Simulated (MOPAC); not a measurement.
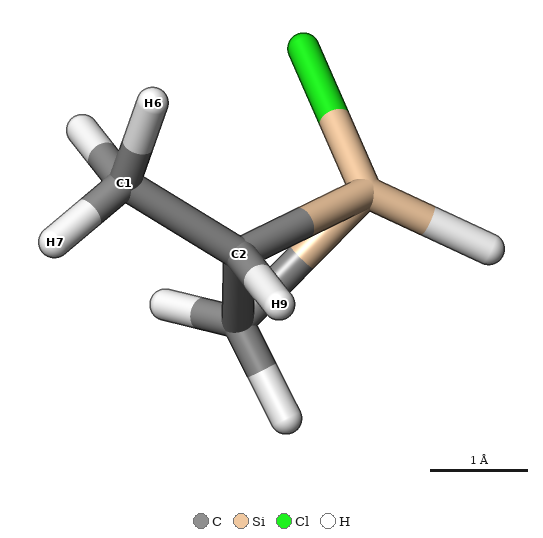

*The input geometry (stick view, seen at a tilt; atoms are numbered from 1 in the order of the input).*

Bond lengths as drawn: Cl–Si 2.09 Å, C–C 1.46 to 1.48 Å, C–H 1.05 to 1.15 Å, C–Si 1.84 to 1.91 Å and H–Si 1.43 Å.

**Property calculation, with input and output: C$_{3}$H$_{7}$ClSi (part 1 of 2)**

System: C$_{3}$H$_{7}$ClSi.
Method: PM6, closed shell, COSMO solvent ethanol (MOPAC 23.2.5).

The geometry: force field.

Input (run.mop)
```
PM6 EPS=24.9 VECTORS LOCALIZE 1SCF ENPART AUX(PRECISION=6) T=10M THREADS=1
C3H7ClSi

C    0.000000  1    0.000000  1    0.000000  1     0   0   0
C    1.458412  1    0.000000  1    0.000000  1     1   0   0
C    1.484469  1  118.187026  1    0.000000  1     2   1   0
Si   1.839560  1  125.305954  1   83.460736  1     2   1   3
Cl   2.094426  1  113.960781  1  334.564797  1     4   2   1
H    1.154089  1  109.288115  1  204.536497  1     1   2   3
H    1.051387  1  113.148670  1   83.767007  1     1   2   3
H    1.104338  1  111.191312  1  318.316064  1     1   2   3
H    1.126863  1  108.175000  1  220.478914  1     2   1   3
H    1.115892  1  116.141119  1  219.021864  1     3   2   1
H    1.047352  1  121.248282  1   13.468203  1     3   2   1
H    1.427793  1  127.623657  1  170.599910  1     4   2   1
```

File mol.xyz
```
12
C3H7ClSi
C     -1.071100    -0.459200     1.016400
C      0.239200     0.007300     0.577700
C      0.850400    -0.636300    -0.612200
Si     0.537400     1.243000    -0.752000
Cl    -0.999800     1.354100    -2.170200
H     -1.597900     0.382200     1.605000
H     -1.022200    -1.311200     1.630500
H     -1.741300    -0.633700     0.156200
H      0.871700     0.189700     1.492300
H      1.951200    -0.812900    -0.564600
H      0.287100    -1.249100    -1.247900
H      1.772300     1.871000    -1.097300
```

Launched with:
```bash
obabel mol.xyz -omopin -xk "PM6 EPS=24.9 VECTORS LOCALIZE 1SCF ENPART AUX(PRECISION=6) T=10M THREADS=1" -O run.mop
mopac run.mop
```

The program's output
```
MOPAC v23.2.5
PM6 CALCULATION RESULTS

 *  PM6        - The PM6 Hamiltonian to be used
 *  EPS=24.9   - USE COSMO IMPLICIT SOLVATION MODEL
 *  1SCF       - DO 1 SCF AND THEN STOP
 *  THREADS=1  - MULTI-THREADING NOT USED
 *  AUX        - OUTPUT AUXILIARY INFORMATION
 *  ENPART     - ENERGY TO BE PARTITIONED INTO COMPONENTS
 *  VECTORS    - FINAL EIGENVECTORS TO BE PRINTED
 *  LOCALIZE   - LOCALIZED ORBITALS TO BE PRINTED
PM6 EPS=24.9 VECTORS LOCALIZE 1SCF ENPART AUX(PRECISION=6) T=10M THREADS=1
 C3H7ClSi

  ATOM    CHEMICAL      BOND LENGTH      BOND ANGLE     TWIST ANGLE
 NUMBER    SYMBOL       (ANGSTROMS)      (DEGREES)       (DEGREES)
   (I)                     NA:I           NB:NA:I       NC:NB:NA:I       NA    NB    NC
     1       C          0.00000000  *    0.0000000  *    0.0000000  *     0     0     0
     2       C          1.45841200  *    0.0000000  *    0.0000000  *     1     0     0
     3       C          1.48446900  *  118.1870260  *    0.0000000  *     2     1     0
     4      Si          1.83956000  *  125.3059540  *   83.4607360  *     2     1     3
     5      Cl          2.09442600  *  113.9607810  *  -25.4352030  *     4     2     1
     6       H          1.15408900  *  109.2881150  * -155.4635030  *     1     2     3
     7       H          1.05138700  *  113.1486700  *   83.7670070  *     1     2     3
     8       H          1.10433800  *  111.1913120  *  -41.6839360  *     1     2     3
     9       H          1.12686300  *  108.1750000  * -139.5210860  *     2     1     3
    10       H          1.11589200  *  116.1411190  * -140.9781360  *     3     2     1
    11       H          1.04735200  *  121.2482820  *   13.4682030  *     3     2     1
    12       H          1.42779300  *  127.6236570  *  170.5999100  *     4     2     1

          CARTESIAN COORDINATES

    NO.       ATOM           X           Y           Z

     1         C          0.0000      0.0000      0.0000
     2         C          1.4584      0.0000      0.0000
     3         C          2.1596      1.3084      0.0000
     4        Si          2.5216      0.1710      1.4915
     5        Cl          1.6026      1.1804      3.0799
     6         H         -0.3812     -0.9909      0.4524
     7         H         -0.4133      0.1050     -0.9610
     8         H         -0.3992      0.7690      0.6847
     9         H          1.8099     -0.8144     -0.6950
    10         H          3.0778      1.3742     -0.6307
    11         H          1.6487      2.1986      0.2085
    12         H          3.9358     -0.0050      1.5786

           Empirical Formula: C3 H7 Si Cl  =    12 atoms

      MOLECULAR POINT GROUP   :   C1

      RHF CALCULATION, NO. OF DOUBLY OCCUPIED LEVELS = 15

 -------------------------------------------------------------------------------
 PM6 EPS=24.9 VECTORS LOCALIZE 1SCF ENPART AUX(PRECISION=6) T=10M THREADS=1
 C3H7ClSi

     1SCF WAS SPECIFIED, SO BFGS WAS NOT USED
     SCF FIELD WAS ACHIEVED

                              PM6 CALCULATION

          FINAL HEAT OF FORMATION =         -1.12946 KCAL/MOL =      -4.72564 KJ/MOL
          VAN DER WAALS AREA      =        137.87 SQUARE ANGSTROMS

          DIELECTRIC ENERGY       =         -0.18681 EV
          COSMO AREA              =        137.87 SQUARE ANGSTROMS
          COSMO VOLUME            =        135.75 CUBIC ANGSTROMS

          IONIZATION POTENTIAL    =          8.063866 EV
          HOMO LUMO ENERGIES (EV) =         -8.064 -0.981
          NO. OF FILLED LEVELS    =         15
          MOLECULAR WEIGHT        =        106.6268         POINT GROUP:  C1

          MOLECULAR DIMENSIONS (Angstroms)

            Atom       Atom       Distance
            H    12    H     7     5.03751
           Cl     5    H    10     3.95230
            H    11    H     6     3.16460

          SCF CALCULATIONS        =          2

          WALL-CLOCK TIME         =      0.023 SECONDS
          COMPUTATION TIME        =      0.024 SECONDS

  ATOM    CHEMICAL      BOND LENGTH      BOND ANGLE     TWIST ANGLE
 NUMBER    SYMBOL       (ANGSTROMS)      (DEGREES)       (DEGREES)
   (I)                     NA:I           NB:NA:I       NC:NB:NA:I       NA    NB    NC
     1       C          0.00000000  *    0.0000000  *    0.0000000  *     0     0     0
     2       C          1.45841200  *    0.0000000  *    0.0000000  *     1     0     0
     3       C          1.48446900  *  118.1870260  *    0.0000000  *     2     1     0
     4      Si          1.83956000  *  125.3059540  *   83.4607360  *     2     1     3
     5      Cl          2.09442600  *  113.9607810  *  -25.4352030  *     4     2     1
     6       H          1.15408900  *  109.2881150  * -155.4635030  *     1     2     3
     7       H          1.05138700  *  113.1486700  *   83.7670070  *     1     2     3
     8       H          1.10433800  *  111.1913120  *  -41.6839360  *     1     2     3
     9       H          1.12686300  *  108.1750000  * -139.5210860  *     2     1     3
    10       H          1.11589200  *  116.1411190  * -140.9781360  *     3     2     1
    11       H          1.04735200  *  121.2482820  *   13.4682030  *     3     2     1
    12       H          1.42779300  *  127.6236570  *  170.5999100  *     4     2     1

                             CARTESIAN COORDINATES

   1    C        0.000000000     0.000000000     0.000000000
   2    C        1.458412000     0.000000000     0.000000000
   3    C        2.159602701     1.308426465     0.000000000
   4   Si        2.521571780     0.170965450     1.491456701
   5   Cl        1.602626482     1.180446405     3.079886117
   6    H       -0.381217075    -0.990941414     0.452360560
   7    H       -0.413319490     0.104960449    -0.961022855
   8    H       -0.399199627     0.768976339     0.684746279
   9    H        1.809903541    -0.814378270    -0.695026583
  10    H        3.077801814     1.374152030    -0.630718236
  11    H        1.648716982     2.198623368     0.208546080
  12    H        3.935804328    -0.004959169     1.578575462

           Empirical Formula: C3 H7 Si Cl  =    12 atoms

      MOLECULAR POINT GROUP   :   C1

                EIGENVECTORS

   Root No.       7         8         9        10        11        12        13        14

                 7 A       8 A       9 A      10 A      11 A      12 A      13 A      14 A

               -13.976   -13.967   -12.667   -12.301   -11.929   -11.789   -11.554    -9.969

  S   C    1    0.0080    0.0209    0.0407   -0.0481    0.0117    0.0001   -0.0609    0.0057
  Px  C    1   -0.1273   -0.2703    0.2107   -0.2928    0.0297   -0.0877   -0.2923    0.0517
  Py  C    1    0.4563    0.0954    0.0244   -0.3053    0.1801   -0.2387    0.3063    0.1637
  Pz  C    1   -0.4182    0.4273   -0.0120   -0.1794    0.1357    0.0407    0.1492   -0.1846
  S   C    2    0.0098   -0.0156    0.0062   -0.0230    0.0201    0.0268    0.0250   -0.0042
  Px  C    2    0.1272    0.2727   -0.2266    0.2786   -0.0187    0.1040    0.2887   -0.0428
  Py  C    2    0.3314    0.1230    0.0218    0.0175   -0.0878    0.1723   -0.3189   -0.2911
  Pz  C    2   -0.1140    0.1698    0.0816    0.1033   -0.0983    0.0211   -0.1697    0.4155
  S   C    3   -0.0494   -0.0062   -0.0175   -0.0040   -0.0471    0.0630   -0.0399   -0.0339
  Px  C    3   -0.1282    0.1861   -0.0472   -0.2595    0.1262   -0.1844   -0.2281    0.3717
  Py  C    3   -0.3412   -0.3567    0.1122   -0.0544   -0.0084   -0.1328    0.3019    0.1273
  Pz  C    3   -0.0122   -0.0672    0.0806    0.3367   -0.0584    0.0287    0.0886    0.3604
  S  Si    4    0.0151   -0.0664    0.1342    0.0366   -0.0655   -0.0909    0.0272    0.1208
  Px Si    4    0.0790    0.0030    0.3904   -0.0639    0.0308   -0.0249    0.0389   -0.2583
  Py Si    4    0.0129   -0.0871   -0.1028    0.0500    0.1713    0.0362   -0.1120    0.0336
  Pz Si    4    0.0268   -0.1997   -0.0856   -0.1640   -0.0020    0.0857    0.0042   -0.1821
  x2 Si    4    0.0211    0.0178    0.1166   -0.0536   -0.0901   -0.0712   -0.0109   -0.1470
  xz Si    4    0.0132    0.0648    0.1316    0.0857   -0.0003    0.0696    0.0200    0.0620
  z2 Si    4    0.0426    0.0354   -0.1690   -0.0413   -0.0055    0.1510   -0.0053    0.0575
  yz Si    4   -0.0289   -0.0654   -0.0803   -0.0254    0.1108    0.0049    0.0608   -0.0433
  xy Si    4   -0.0406    0.0417    0.0002   -0.0281   -0.0106    0.0316    0.0109    0.1464
  S  Cl    5   -0.0016    0.0532    0.0539    0.0223   -0.0075   -0.0103    0.0014    0.0022
  Px Cl    5    0.0574   -0.2294    0.0303   -0.2112    0.4851    0.7114    0.0585    0.0931
  Py Cl    5   -0.0161    0.1352    0.3880    0.4419    0.6499   -0.1424   -0.1187    0.0087
  Pz Cl    5    0.0346    0.2655    0.4935   -0.1441   -0.3615    0.4100    0.1888    0.2442
  x2 Cl    5    0.0012    0.0007    0.0040    0.0005    0.0052    0.0007    0.0005   -0.0016
  xz Cl    5   -0.0008    0.0053   -0.0020   -0.0018   -0.0011    0.0004    0.0013   -0.0012
  z2 Cl    5   -0.0015   -0.0013    0.0001    0.0052    0.0009   -0.0024    0.0003    0.0038
  yz Cl    5    0.0001    0.0006   -0.0018   -0.0018   -0.0016   -0.0024   -0.0018    0.0005
  xy Cl    5   -0.0023    0.0028   -0.0016    0.0023    0.0011   -0.0023   -0.0011    0.0011
  S   H    6   -0.3597    0.1344   -0.0557    0.1988   -0.0847    0.1984   -0.1147   -0.2040
  S   H    7    0.3431   -0.1825   -0.0290    0.1616   -0.0848   -0.0220   -0.0248    0.1485
  S   H    8    0.0743    0.3021   -0.0401   -0.1815    0.1572   -0.0985    0.3020   -0.0142
  S   H    9   -0.0856   -0.0836   -0.0942    0.0040    0.0992   -0.0709    0.3693   -0.0649
  S   H   10   -0.1106    0.1071   -0.0478   -0.3055    0.0767   -0.1059   -0.1843    0.0574
  S   H   11   -0.1831   -0.2819    0.0751    0.1011   -0.0714    0.0145    0.2770   -0.0319
  S   H   12    0.0578   -0.0371    0.4456   -0.0479   -0.0696   -0.1542    0.0579   -0.2886

   Root No.      15        16        17        18        19        20        21        22

                15 A      16 A      17 A      18 A      19 A      20 A      21 A      22 A

                -8.064    -0.981    -0.119     0.668     1.311     1.731     1.852     3.425

  S   C    1    0.0362   -0.0057   -0.0185    0.0268   -0.0368    0.0629    0.0024    0.0057
  Px  C    1    0.0852    0.0131   -0.0388    0.0347   -0.0510    0.1083   -0.0098    0.0403
  Py  C    1   -0.0080   -0.0010   -0.0086    0.0101    0.0011    0.0059    0.0110    0.0243
  Pz  C    1    0.0998    0.0085   -0.0084    0.0003   -0.0103    0.0074    0.0074   -0.0214
  S   C    2   -0.0878   -0.0730    0.0907    0.0709    0.0095   -0.0271    0.0360   -0.0139
  Px  C    2   -0.1217   -0.0513    0.0647    0.0540    0.0035    0.0216    0.0106    0.0412
  Py  C    2    0.0318    0.0774   -0.0839   -0.0660   -0.0291   -0.0028    0.0288    0.2837
  Pz  C    2   -0.4303   -0.2435    0.0971    0.1610    0.0359    0.0036    0.0128   -0.2928
  S   C    3    0.0695    0.0289   -0.0265    0.0720    0.0258   -0.0263    0.0502    0.0276
  Px  C    3    0.2010   -0.0167   -0.0015    0.1137    0.0396   -0.0374   -0.0133    0.2690
  Py  C    3   -0.1623   -0.0183    0.0072    0.0039    0.0001    0.0445   -0.0345    0.0710
  Pz  C    3    0.5697   -0.0898   -0.0826    0.1626    0.0748   -0.0126    0.0552    0.3654
  S  Si    4   -0.0640    0.4196   -0.0390   -0.2602   -0.1342    0.1074   -0.1773   -0.0735
  Px Si    4    0.1778   -0.2616   -0.0503    0.2055   -0.3026    0.2934    0.2179   -0.2489
  Py Si    4    0.3742   -0.2662    0.6031   -0.3139   -0.2064   -0.0790   -0.2262   -0.3047
  Pz Si    4   -0.0072    0.5133    0.4484    0.2925    0.0210   -0.0486   -0.0581    0.0948
  x2 Si    4   -0.1290   -0.3092    0.3424   -0.0660    0.6256    0.0225   -0.1653    0.2557
  xz Si    4   -0.1472   -0.0068    0.3422    0.4809   -0.3552   -0.3256    0.1968    0.1808
  z2 Si    4    0.0209   -0.0098    0.1356    0.3316    0.0474    0.7935   -0.1859    0.0257
  yz Si    4   -0.2814   -0.2817   -0.0057   -0.2340   -0.5099    0.1054   -0.2824    0.5448
  xy Si    4   -0.0754    0.1051    0.3050   -0.4245    0.0100    0.2670    0.7564    0.1677
  S  Cl    5   -0.0009   -0.0301   -0.0207    0.0162    0.0070   -0.0080    0.0360   -0.0038
  Px Cl    5   -0.0584   -0.1265   -0.1499   -0.0008    0.1574   -0.1106    0.0883   -0.0086
  Py Cl    5   -0.1195    0.2573    0.0572   -0.0219    0.0987    0.1083   -0.1232    0.0416
  Pz Cl    5    0.0539    0.1704    0.1041   -0.1777   -0.0512   -0.0139   -0.2736    0.0156
  x2 Cl    5    0.0014   -0.0050    0.0046    0.0010   -0.0105   -0.0012    0.0006    0.0017
  xz Cl    5   -0.0023   -0.0042   -0.0024    0.0033    0.0114   -0.0043    0.0026   -0.0005
  z2 Cl    5    0.0027   -0.0015   -0.0033   -0.0062   -0.0017   -0.0090   -0.0095   -0.0009
  yz Cl    5   -0.0046    0.0073   -0.0001   -0.0051    0.0067    0.0041   -0.0061    0.0014
  xy Cl    5    0.0010   -0.0055   -0.0018   -0.0044    0.0013   -0.0076    0.0023   -0.0003
  S   H    6    0.0345    0.0208   -0.0095   -0.0150   -0.0167    0.0079    0.0079    0.0780
  S   H    7   -0.1084   -0.0339    0.0283    0.0266    0.0154   -0.0089    0.0009   -0.0480
  S   H    8    0.0535    0.0098    0.0075    0.0103   -0.0079    0.0092    0.0013   -0.0082
  S   H    9    0.1476    0.0398    0.0676    0.0294    0.0532   -0.0882   -0.0148   -0.0254
  S   H   10   -0.1181    0.0327    0.0249    0.0655    0.0021   -0.0880   -0.0288    0.0326
  S   H   11   -0.0708   -0.0018   -0.0115    0.0367    0.0282    0.0875    0.0264    0.0332
  S   H   12    0.0019   -0.1880    0.0587    0.0281    0.1087   -0.0790    0.0573    0.1065

              NET ATOMIC CHARGES AND DIPOLE CONTRIBUTIONS
```
